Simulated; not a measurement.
## Single-point calculation of ZnSb2O

The run: single-point calculation of ZnSb2O (Fd-3m, 8 atoms in the cell). Method and program: DFT, PBE, plane waves, PAW, no spin polarisation.

The structure was made by a generator, so it may or may not be a known phase. Figures and captions count atoms from 1; the log counts them from 0 in places.

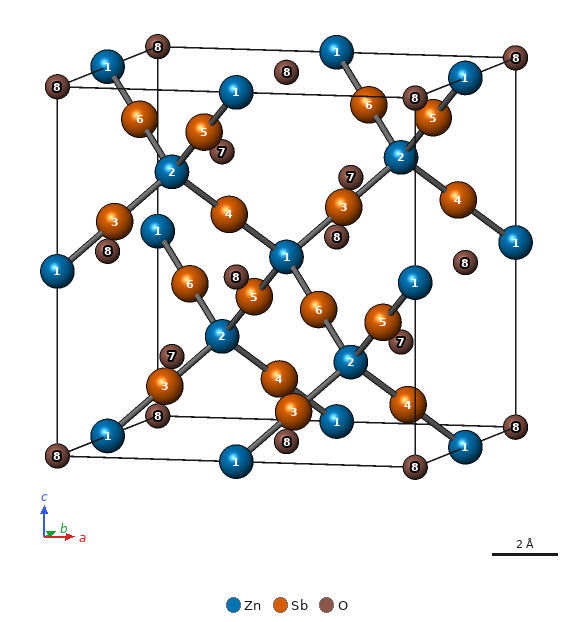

The structure (ball-and-stick view of the cell 4 times as large as that of the calculation, set on its symmetry axes, seen slightly off an axis; atoms are numbered from 1 in the order of the input).

Input
```yaml
crystal:
  lattice:
    - [0.0, 5.7648234028, 5.7648234028]
    - [5.7648234028, 0.0, 5.7648234028]
    - [5.7648234028, 5.7648234028, 0.0]
  atoms:
    - { symbol: Zn, position: [0.5, 0.5, 0.5] }
    - { symbol: Zn, position: [0.75, 0.75, 0.75] }
    - { symbol: Sb, position: [0.625, 0.625, 0.625] }
    - { symbol: Sb, position: [0.625, 0.625, 0.125] }
    - { symbol: Sb, position: [0.625, 0.125, 0.625] }
    - { symbol: Sb, position: [0.125, 0.625, 0.625] }
    - { symbol: O, position: [0.25, 0.25, 0.25] }
    - { symbol: O, position: [0.0, 0.0, 0.0] }
basis:
  ecutwfc: 420
kpoints:
  mp_grid: { grid: [4, 4, 4] }
hamiltonian:
  xc: pbe
scf:
  occupations: { method: gaussian, width: 0.1 }
output:
  forces: true
  eigenvalues: true
  stress: true
```

Machine: 1 thread of Intel Xeon @ 2.70GHz, 189 GiB of memory available, shared host.

Command:
```bash
dft run input.yaml --threads 1 --pin off --max-ram 2560MiB --backend cpu --events-out ev --progress --plain --runs-dir out
```

What the program printed
```
Engine: dft, x86_64-unknown-linux-gnu
Pseudopotentials: kind: paw
Pseudopotential: Zn, paw, valence charge 12, recommended cutoff 420 eV (normal), Zn.paw
Pseudopotential: Sb, paw, valence charge 15, recommended cutoff 420 eV (normal), Sb.paw
Pseudopotential: O, paw, valence charge 6, recommended cutoff 420 eV (normal), O.paw
Functional definition: PBE
  parameter kappa = 0.804
  parameter beta = 0.06672455060314922
  exchange = pbe_x(kappa = kappa, mu = beta*pi^2/3)
  correlation = pbe_c(beta = beta)
Crystal: 8 atoms, lattice volume = 383.167 Å³
Basis set: ecut = 420 eV, 7583 PW (Γ), exchange–correlation on 120×120×120 points (8 copies of the dense FFT grid, shifted against one another)
Bands: 58, of which v1, the nominal top of the filled ones, is band 48 counted from 1 (47 counted from 0)
Symmetry: 48 space group operations
Space group: Fd-3m (ITA 227), of the structure as read, at distance tolerance 7.3e-5 Å
k-points: 8 of 64
Non-local potential: Zn, projectors of the file, l = 0: 2, l = 1: 2, l = 2: 3, l = 3: 1
Non-local potential: Sb, projectors of the file, l = 0: 2, l = 1: 2, l = 2: 2, l = 3: 2
Non-local potential: O, projectors of the file, l = 0: 2, l = 1: 2, l = 2: 1
PAW form: soft (Blöchl's): semilocal exchange-correlation on the pseudo side does not see the compensation charge
PAW one-centre angular grid: Zn, 590 points (default); XC on 64 Gauss nodes
PAW one-centre angular grid: Sb, 590 points (default); XC on 64 Gauss nodes
PAW one-centre angular grid: O, 110 points (default); XC on 64 Gauss nodes
Initial density: superposition of atomic densities (neutral atoms: chi_scale 0, normalization atom), corrected by the library's trained network
Initial wavefunctions: pseudopotential atomic-orbital guess
Functional: x = pbe(κ = 0.804, μ = 0.2195149727645171), c = pbe(β = 0.06672455060314922)
SCF iter   1: F=—  HF=-33703.612113 eV  |F-HF|=—  |Δ(HF+E_count)|=         —  Δρ=8.89e-2  dr2=6.63e1  ethr=1.77e-3  ⟨swp⟩=9.6  Hψ=2049  notcnv=0
preconditioner: auto → LDOS  [insulator: Δε(μ)=0.131 eV  Ē_g=7.567 eV  σ=0.100 eV  W_gap=0.61  n_scr=58 (ndim 8)  ℏωp=13.7 eV  f_vac=0.366  D(μ)=7.79/eV (n_scr^D=58)  ε∞_Penn≈4.3  β→1.0]
SCF iter   2: F=—  HF=-33853.202666 eV  |F-HF|=—  |Δ(HF+E_count)|=    1.50e2  Δρ=2.75e-1  dr2=5.92e2  ethr=1.77e-3  ⟨swp⟩=8.6  Hψ=1285  notcnv=0  defer=26  recentre
SCF iter   3: F=—  HF=-33698.533913 eV  |F-HF|=—  |Δ(HF+E_count)|=    1.55e2  Δρ=1.90e-1  dr2=2.97e2  ethr=1.77e-3  ⟨swp⟩=4.5  Hψ=1172  notcnv=0  defer=25
SCF iter   4: F=—  HF=-33697.560155 eV  |F-HF|=—  |Δ(HF+E_count)|=   9.74e-1  Δρ=7.28e-2  dr2=5.06e1  ethr=1.77e-3  ⟨swp⟩=5.6  Hψ=1020  notcnv=0
SCF iter   5: F=—  HF=-33697.936365 eV  |F-HF|=—  |Δ(HF+E_count)|=   3.76e-1  Δρ=7.63e-2  dr2=5.24e1  ethr=1.77e-3  ⟨swp⟩=1.0  Hψ=536  notcnv=0
SCF iter   6: F=—  HF=-33694.010330 eV  |F-HF|=—  |Δ(HF+E_count)|=    3.93e0  Δρ=5.97e-2  dr2=3.65e1  ethr=1.77e-3  ⟨swp⟩=2.0  Hψ=689  notcnv=0  defer=1
SCF iter   7: F=—  HF=-33692.820869 eV  |F-HF|=—  |Δ(HF+E_count)|=    1.19e0  Δρ=4.04e-2  dr2=1.87e1  ethr=1.77e-3  ⟨swp⟩=1.2  Hψ=539  notcnv=0  defer=20
SCF iter   8: F=—  HF=-33695.498118 eV  |F-HF|=—  |Δ(HF+E_count)|=    2.68e0  Δρ=6.85e-2  dr2=4.47e1  ethr=1.77e-3  ⟨swp⟩=2.0  Hψ=604  notcnv=0  defer=20  recentre
SCF iter   9: F=—  HF=-33695.231832 eV  |F-HF|=—  |Δ(HF+E_count)|=   2.66e-1  Δρ=6.84e-2  dr2=4.40e1  ethr=1.77e-3  ⟨swp⟩=1.0  Hψ=536  notcnv=0  defer=6
SCF iter  10: F=—  HF=-33693.313977 eV  |F-HF|=—  |Δ(HF+E_count)|=    1.92e0  Δρ=5.80e-2  dr2=3.17e1  ethr=1.77e-3  ⟨swp⟩=1.0  Hψ=436  notcnv=0  defer=6
SCF iter  11: F=—  HF=-33692.588866 eV  |F-HF|=—  |Δ(HF+E_count)|=   7.25e-1  Δρ=3.80e-2  dr2=1.47e1  ethr=1.77e-3  ⟨swp⟩=1.2  Hψ=538  notcnv=0  defer=24
SCF iter  12: F=—  HF=-33692.800458 eV  |F-HF|=—  |Δ(HF+E_count)|=   2.12e-1  Δρ=5.09e-2  dr2=2.31e1  ethr=1.77e-3  ⟨swp⟩=1.0  Hψ=440  notcnv=0  defer=24
SCF iter  13: F=—  HF=-33692.283065 eV  |F-HF|=—  |Δ(HF+E_count)|=   5.17e-1  Δρ=1.89e-2  dr2=3.22e0  ethr=1.77e-3  ⟨swp⟩=1.0  Hψ=512  notcnv=0  defer=24
SCF iter  14: F=—  HF=-33692.261599 eV  |F-HF|=—  |Δ(HF+E_count)|=   2.15e-2  Δρ=1.48e-2  dr2=2.00e0  ethr=1.77e-3  ⟨swp⟩=1.0  Hψ=464  notcnv=0  defer=24
SCF iter  15: F=—  HF=-33692.230808 eV  |F-HF|=—  |Δ(HF+E_count)|=   3.08e-2  Δρ=7.84e-3  dr2=5.37e-1  ethr=1.77e-3  ⟨swp⟩=1.6  Hψ=524  notcnv=0  defer=18
SCF iter  16: F=—  HF=-33692.223077 eV  |F-HF|=—  |Δ(HF+E_count)|=   7.73e-3  Δρ=3.76e-3  dr2=1.26e-1  ethr=5.59e-4  ⟨swp⟩=1.0  Hψ=470  notcnv=0  defer=18
SCF iter  17: F=—  HF=-33692.220848 eV  |F-HF|=—  |Δ(HF+E_count)|=   2.23e-3  Δρ=1.05e-3  dr2=8.86e-3  ethr=1.31e-4  ⟨swp⟩=1.0  Hψ=446  notcnv=0  defer=18
SCF iter  18: F=—  HF=-33692.220658 eV  |F-HF|=—  |Δ(HF+E_count)|=   1.90e-4  Δρ=4.76e-4  dr2=1.86e-3  ethr=9.23e-6  ⟨swp⟩=1.0  Hψ=446  notcnv=0  defer=18
SCF iter  19: F=—  HF=-33692.220628 eV  |F-HF|=—  |Δ(HF+E_count)|=   3.02e-5  Δρ=5.25e-5  dr2=1.15e-5  ethr=1.94e-6  ⟨swp⟩=1.0  Hψ=446  notcnv=0  defer=18
SCF iter  20: F=—  HF=-33692.220588 eV  |F-HF|=—  |Δ(HF+E_count)|=   4.01e-5  Δρ=1.38e-5  dr2=1.03e-6  ethr=1.20e-8  ⟨swp⟩=2.0  Hψ=625  notcnv=0  defer=18
SCF iter  21: F=—  HF=-33692.220588 eV  |F-HF|=—  |Δ(HF+E_count)|=   1.26e-7  Δρ=7.29e-6  dr2=3.54e-7  ethr=1.07e-9  ⟨swp⟩=1.0  Hψ=446  notcnv=0  defer=18
SCF iter  22: F=-33692.220588 eV  HF=-33692.220588 eV  |F-HF|=7.32e-9  |Δ(HF+E_count)|=   5.21e-9  Δρ=1.25e-6  dr2=9.26e-9  ethr=1.04e-10  ⟨swp⟩=13.5  Hψ=2246  notcnv=0
SCF 1 converged in 22 iterations: F = -33692.220588 eV  dr2 = 9.26e-9
  greatest PAW one-centre occupation: 0.996 electrons in one spin orbital (limit 2), on the Sb atom at site 5 (counted from 0), in its partial waves of l = 2
```

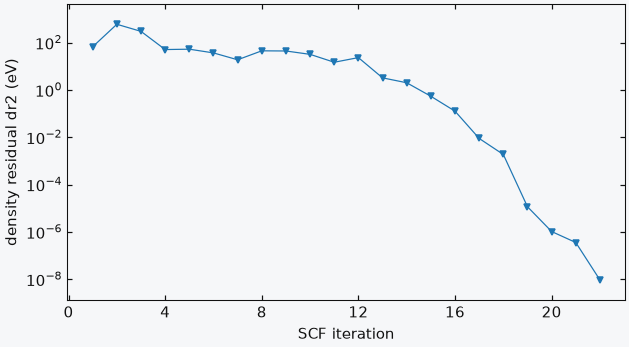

Convergence of the self-consistent field: density residual dr2 against the SCF iteration. The residual falls unevenly and jumps up by a factor of two or more 2 times on the way down.

```
SCF converged after 22 iterations
Free energy (F): -33692.220588 eV
Harris-Foulkes:  -33692.220588 eV  (|F-HF|=7.32e-9)
Internal energy: -33692.004884 eV  (E = F + TS)
E sigma→0 (E₀):  -33692.112736 eV
Entropy (-TS):   -0.215704 eV (-26.963 meV/atom)
Fermi energy:    0.522982 eV
--- Per-component energies (eV) ---
  E_band       = -1422.193877
  E_kinetic    = 1414.827185
  E_local      = -17015.094659  (includes V_loc(G=0)·N_el)
  E_nonlocal   = 2765.017808
  E_hartree    = 7445.302798
  E_xc         = -961.666395
  E_vxc        = -657.247501  (∫ρ·V_xc dr)
  E_paw        = -22258.999382  (= ΣΔE_a)
  E_vpaw       = -2820.306031  (= ΣTr[D̂ρ^β])
  E_aug_tail   = 0.003728  (compensation charges beyond the density's cutoff)
  E_ewald      = -5081.395967
  E_smearing   = -0.215704  (= −TS)
  E_closure    = -0.000000  (closes the sum)
  Σ components = -33692.220588   (vs F -33692.220588, Δ=0.00e0)
--- Forces (eV/Å), atoms counted from 1 ---
  atom   1  Zn     0.00000000     0.00000000    -0.00000000
  atom   2  Zn     0.00000000    -0.00000000    -0.00000000
  atom   3  Sb     0.00000000    -0.00000000     0.00000000
  atom   4  Sb     0.00000000    -0.00000000     0.00000000
  atom   5  Sb     0.00000000    -0.00000000    -0.00000000
  atom   6  Sb     0.00000000    -0.00000000    -0.00000000
  atom   7  O      0.00000000    -0.00000000    -0.00000000
  atom   8  O     -0.00000000     0.00000000     0.00000000
  max |Σ_I F_I| component: 5.52e-17 eV/Å
--- Stress (GPa, compression-positive) ---
        0.035280       0.000000      -0.000000
        0.000000       0.035280      -0.000000
       -0.000000      -0.000000       0.035280
  P = ⅓ Tr σ = 0.0353 GPa (0.353 kbar)
--- Band table (eV; the first three rows and the last of 8) ---
  k-point 0: bands = ["-28.5110", "-28.5110", "-28.5110", "-28.5105", "-28.5105", "-28.5092", "-28.5092", "-28.5092", "-28.5018", "-28.4918", "-28.4918", "-28.4918", "-28.4627", "-28.4627", "-28.4613", "-28.4613", "-28.4613", "-28.4536", "-28.4536", "-28.4536", "-14.2884", "-14.2845", "-9.5957", "-8.5077", "-8.5077", "-8.5077", "-7.1784", "-7.1784", "-7.1784", "-7.0182", "-7.0182", "-6.9566", "-6.9566", "-6.4400", "-6.4400", "-6.4400", "-5.6920", "-1.9399", "-1.9399", "-1.9399", "-0.0477", "-0.0477", "0.3945", "0.3945", "0.3945", "0.4380", "0.4380", "0.4380", "1.4228", "1.4228", "1.4228", "1.4723", "1.6358", "1.6358", "1.6358", "4.6180", "4.6180", "4.6180"]
  k-point 1: bands = ["-28.5109", "-28.5108", "-28.5108", "-28.5104", "-28.5104", "-28.5094", "-28.5094", "-28.5092", "-28.5008", "-28.4928", "-28.4917", "-28.4917", "-28.4624", "-28.4624", "-28.4614", "-28.4606", "-28.4606", "-28.4548", "-28.4548", "-28.4536", "-14.2880", "-14.2849", "-9.5067", "-8.6536", "-8.5084", "-8.5084", "-7.1763", "-7.1763", "-7.1592", "-7.0118", "-7.0118", "-6.9630", "-6.9630", "-6.7560", "-6.4505", "-6.4505", "-5.0775", "-2.1182", "-1.8015", "-1.8015", "-0.0419", "-0.0419", "0.1028", "0.4112", "0.4112", "0.4337", "0.4602", "0.4602", "0.5193", "1.0471", "1.0471", "1.5019", "1.5019", "1.6388", "2.4792", "4.9775", "5.1255", "5.1255"]
  k-point 2: bands = ["-28.5109", "-28.5107", "-28.5107", "-28.5101", "-28.5101", "-28.5098", "-28.5098", "-28.5092", "-28.4993", "-28.4941", "-28.4917", "-28.4917", "-28.4622", "-28.4622", "-28.4615", "-28.4589", "-28.4589", "-28.4567", "-28.4567", "-28.4536", "-14.2874", "-14.2854", "-9.3753", "-8.8427", "-8.5092", "-8.5092", "-7.1742", "-7.1742", "-7.1238", "-7.0024", "-7.0024", "-6.9724", "-6.9724", "-6.9391", "-6.4608", "-6.4608", "-4.5124", "-2.4250", "-1.6398", "-1.6398", "-0.3345", "0.1660", "0.1660", "0.1758", "0.1758", "0.3979", "0.4668", "0.5621", "0.5621", "0.5755", "0.5755", "1.4881", "1.4881", "1.6419", "2.8651", "5.5957", "5.5963", "5.5963"]
  k-point 7: bands = ["-28.5108", "-28.5108", "-28.5103", "-28.5103", "-28.5100", "-28.5100", "-28.5095", "-28.5095", "-28.4967", "-28.4967", "-28.4916", "-28.4916", "-28.4620", "-28.4620", "-28.4600", "-28.4600", "-28.4577", "-28.4577", "-28.4557", "-28.4557", "-14.2864", "-14.2864", "-9.1269", "-9.1269", "-8.5109", "-8.5109", "-7.1696", "-7.1696", "-7.0629", "-7.0629", "-6.9877", "-6.9877", "-6.9862", "-6.9862", "-6.4829", "-6.4829", "-3.5414", "-3.5414", "-1.2683", "-1.2683", "-0.2825", "-0.2825", "0.0527", "0.0527", "0.4491", "0.4491", "0.4874", "0.4874", "0.5328", "0.5328", "0.9841", "0.9841", "1.0290", "1.0290", "4.5248", "4.5248", "6.4890", "6.4890"]
```

Summary

| quantity | value |
| --- | --- |
| outcome | converged |
| space group (tolerance 0.01 Å) | Fd-3m (227) |
| electrons treated | 96 |
| free energy | −33692.2206 eV |
| Fermi energy | 0.523 eV |
| gap on the k-point mesh | none (metallic) |
| pressure | 0.04 GPa |
| largest force (length of the vector) | under 0.001 eV/Å |
| wall time | 22 s |
| peak memory | 0.67 GiB |

Settings chosen away from the usual ones: kpoints.mp_grid.grid set to [4, 4, 4] (from [6, 6, 6]). These settings are looser than, or depart from, a standard set-up, so the numbers are not reference values for this system.
